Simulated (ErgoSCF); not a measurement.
# One shape, several levels: H2NO (SMILES N[O])

Aim: a comparison of 6 runs (UHF/STO-3G, UHF/3-21G, UB3LYP/STO-3G, UCAM-B3LYP/6-31G, UPBE0/def2-SVP, UPBE0/cc-pVTZ) of H2NO. 

The results are computed with ErgoSCF 3.8.

2 further runs of the same task are left out: 2 set aside as unsound or not needed.

## 1. Starting point

The species is H2NO (4 atoms), meant as a doublet with charge 0. SMILES: `N[O]`. Geometry: relaxed at GFN2-xTB.

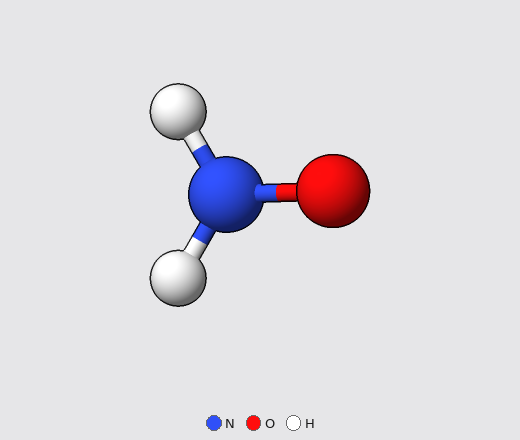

Viewed from a chosen angle; nitrogen blue, oxygen red, hydrogen white.

## 2. A single-point energy at UHF/STO-3G (run 1)

File molecule.xyz:

```xyz
4

N     -0.015110     0.041110    -0.107550
O      0.804330     0.357230     0.819800
H     -0.968410     0.390510    -0.050090
H      0.179190    -0.788850    -0.662160
```

File ergo.in:

```
set_nthreads(1)
molecule "molecule.xyz"
basis = "STO-3G"
scf.output_mulliken_pop = 1
scf.use_diagonalization = 1
spin_polarization = 1
scf.max_number_of_iterations = 120
tmpdir = "."
run "HF"
```

The basis set STO-3G is read from a file made from the Basis Set Exchange's data (not shown).

The run is started by

```bash
$ ergo ergo.in
```

Standard output:

```text
[...]
INSC SCF_general constructor, number of basis functions: 12
[...]
INSC Energy   1 =       -109.77633975298
[...]
INDE E_LUMO =          0.37451428718
[...]
INSC Energy  15 =       -128.67442386357  ( diff     -0.000000000018247 )
[...]
RESC CONVERGED after  15 iterations.
RESC FINAL ENERGY:       -128.67442386357
RESC FINAL <S2> =          0.75203002593
[...]
INSC SCF: dipole_moment_x [atomic units] =      -0.52993962
INSC SCF: dipole_moment_y [atomic units] =      -0.33782910
INSC SCF: dipole_moment_z [atomic units] =      -0.34269651
[...]
```

It took 0.85 s on 1 thread of Arm Neoverse V1, shared host; peak memory 0.26 GiB.

## 3. A single-point energy at UHF/3-21G (run 2)

File input.ego:

```
# HF on H2NO
set_nthreads(1)
molecule_inline
N     -0.02855376     0.07768664    -0.20324004
O      1.51996341     0.67506686     1.54919748
H     -1.83002968     0.73795695    -0.09465638
H      0.33862002    -1.49071045    -1.25130105
EOF
scf.output_mulliken_pop = 1
scf.max_number_of_iterations = 120
basis = "3-21G"
spin_polarization = 1
scf.use_diagonalization = 1
tmpdir = "."
charge = 0
run "HF"
```

The basis set 3-21G is read from a file made from the Basis Set Exchange's data (not shown).

The run is started by

```bash
$ ergo < input.ego
```

Standard output:

```text
[...]
INSC SCF_general constructor, number of basis functions: 22
[...]
INSC Energy   1 =        -81.14893361504
[...]
INDE E_LUMO =          0.20686357934
[...]
INSC Energy  21 =       -129.66182363664  ( diff     -0.000000000010374 )
[...]
RESC CONVERGED after  21 iterations.
RESC FINAL ENERGY:       -129.66182363664
RESC FINAL <S2> =          0.75603631227
[...]
INSC SCF: dipole_moment_x [atomic units] =      -0.79784694
INSC SCF: dipole_moment_y [atomic units] =      -0.46141085
INSC SCF: dipole_moment_z [atomic units] =      -0.60689835
[...]
```

Wall time 1.1 s (1 thread of Arm Neoverse V1, shared host); peak memory 0.26 GiB.

Runs 3 to 4 aren't shown in full; the table further down has their settings and results.

## 4. The energy at UPBE0/def2-SVP (run 5)

File job.ego:

```
set_nthreads(1)
molecule_inline Angstrom
N       -0.015110       0.041110      -0.107550
O        0.804330       0.357230       0.819800
H       -0.968410       0.390510      -0.050090
H        0.179190      -0.788850      -0.662160
EOF
XC.angint = 41
tmpdir = "."
XC.radint = 1e-11
scf.use_diagonalization = 1
scf.output_mulliken_pop = 1
charge = 0
XC.sparse_mode = 0
spin_polarization = 1
scf.max_number_of_iterations = 120
basis = "def2-SVP"
run "PBE0"
```

The basis set def2-SVP is read from a file made from the Basis Set Exchange's data (not shown).

The run is started by

```bash
$ ergo job.ego
```

Standard output:

```text
[...]
INDF Weighted mixed functional:
[...]
INSC Energy   1 =        -54.14511952386
[...]
INDE E_LUMO =         -0.03724888162
[...]
INSC Energy  17 =       -130.84711488835  ( diff     -0.000000000003183 )
[...]
RESC CONVERGED after  17 iterations.
RESC FINAL ENERGY:       -130.84711488835
RESC FINAL <S2> =          0.75318844547
[...]
INSC SCF: dipole_moment_x [atomic units] =      -0.83708197
INSC SCF: dipole_moment_y [atomic units] =      -0.43819853
INSC SCF: dipole_moment_z [atomic units] =      -0.72519126
[...]
```

Run time: 7.2 s. Hardware: 1 thread of Arm Neoverse V1, shared host; peak memory 0.26 GiB.

## 5. The energy at UPBE0/cc-pVTZ (run 6)

File input.xyz:

```xyz
4
H2NO
N     -0.015110     0.041110    -0.107550
O      0.804330     0.357230     0.819800
H     -0.968410     0.390510    -0.050090
H      0.179190    -0.788850    -0.662160
```

File ergo.in:

```
set_nthreads(1)
scf.max_number_of_iterations = 120
tmpdir = "."
basis = "cc-pVTZ"
scf.output_mulliken_pop = 1
charge = 0
scf.use_diagonalization = 1
XC.angint = 41
XC.sparse_mode = 0
spin_polarization = 1
XC.radint = 1e-11
molecule "input.xyz"
run "PBE0"
```

The basis set cc-pVTZ is read from a file made from the Basis Set Exchange's data (not shown).

The run is started by

```bash
$ ergo ergo.in
```

Standard output:

```text
[...]
INDF Weighted mixed functional:
[...]
INSC Energy   1 =        -22.29030823412
[...]
INDE E_LUMO =         -0.04847857558
[...]
INSC Energy  15 =       -131.00038145079  ( diff     -0.000000000004263 )
[...]
RESC CONVERGED after  15 iterations.
RESC FINAL ENERGY:       -131.00038145079
RESC FINAL <S2> =          0.75426107509
[...]
INSC SCF: dipole_moment_x [atomic units] =      -0.82558930
INSC SCF: dipole_moment_y [atomic units] =      -0.42858362
INSC SCF: dipole_moment_z [atomic units] =      -0.72216857
[...]
```

Run time: 99 s. Hardware: 1 thread of Arm Neoverse V1, shared host; peak memory 0.27 GiB.

## 6. All runs side by side

| run | level | integration grid | radint | energy (Eh) | dipole moment (D) | ⟨S²⟩ | wall time |
| --- | --- | --- | --- | --- | --- | --- | --- |
| 1 | UHF/STO-3G | – | – | -128.674424 | 1.82 | 0.752 | 0.85 s |
| 2 | UHF/3-21G | – | – | -129.661824 | 2.80 | 0.756 | 1.1 s |
| 3 | UB3LYP/STO-3G | Turbo | 1e-11 | -129.289575 | 2.09 | 0.751 | 1.8 s |
| 4 | UCAM-B3LYP/6-31G | Turbo | 1e-11 | -130.993558 | 3.23 | 0.753 | 3.9 s |
| 5 | UPBE0/def2-SVP | Turbo | 1e-11 | -130.847115 | 3.03 | 0.753 | 7.2 s |
| 6 | UPBE0/cc-pVTZ | Turbo | 1e-11 | -131.000381 | 2.99 | 0.754 | 99 s |

## 7. Outcome

```
            quantity          value
 run 6: total energy  -131.00038 Eh
run 6: dipole moment         2.99 D
         run 6: ⟨S²⟩          0.754
```

**Reading.** The dipole moment (its size) runs from 1.82 D (UHF/STO-3G) to 3.23 D (UCAM-B3LYP/6-31G). The two ends differ in method and basis. Totals of different functionals can't be ranked against each other. In runs 1, 3 the basis is minimal, so the values are rough. All runs together took 1.9 min, the longest 99 s.
